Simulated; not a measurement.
```
atom    x (Å)    y (Å)    z (Å)
   C   0.0091   0.9596  -0.0275
   C  -1.1977   1.1970  -0.6216
   C  -2.5213   1.0539  -0.0439
  Mg  -0.3413  -1.3500  -0.7189
  Sn  -3.3113  -1.0863  -0.4317
   H   1.0660  -2.2516  -1.0677
   H   0.0797   0.7648   1.0500
   H   0.9429   1.1456  -0.5650
   H  -1.1752   1.4765  -1.6854
   H  -3.2663   1.7088  -0.5146
   H  -2.5480   1.1537   1.0508
   H  -1.8159  -1.6356   0.5749
   H  -2.0391  -1.2446  -1.8068
```

Geometry: PBE0-D3(BJ)/def2-SVP; core potentials replace the inner electrons of Sn.

Method: isolated molecule in a Gaussian basis; Kohn-Sham density functional theory, functional PBE0.

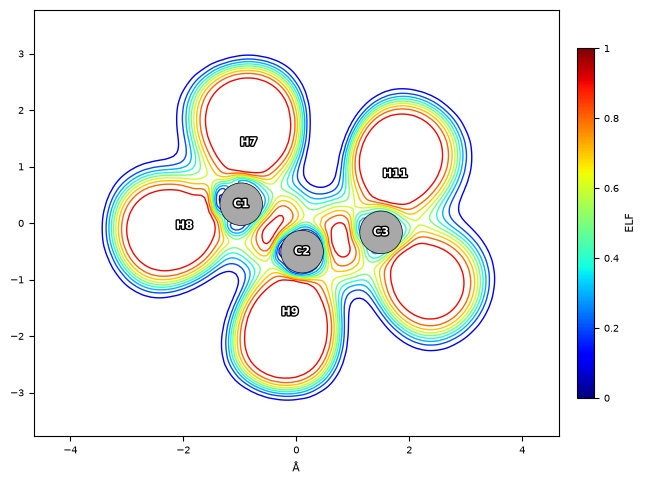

C₃H₈MgSn. ELF on the plane of atoms C2, C1 and H7. Grey discs cover the atomic cores.

Q: Describe what can be read from this map.

A:
- The section cuts through C and H sites.
- C–C (1.37 Å): the ELF peaks at about 0.95 between the atoms (localised, covalent bonding).
- C–H (1.09 Å): the ELF climbs to about 1 towards the hydrogen, as it does in any bond to H: an ordinary covalent bond to hydrogen.
- C–C (1.45 Å): the ELF peaks at about 0.95 between the atoms: localised, covalent bonding.

Timing: the run behind this (13 atoms in its input) took 22 s (wall time) on 2 threads of Intel Xeon at 2.5 GHz (Skylake/Cascade Lake). Launch command: `dft run input.yaml --threads 2 --pin off --max-ram 4350MiB --events-out events.jsonl --progress --plain --runs-dir runs`. The host was shared with other jobs. The program was a development build.
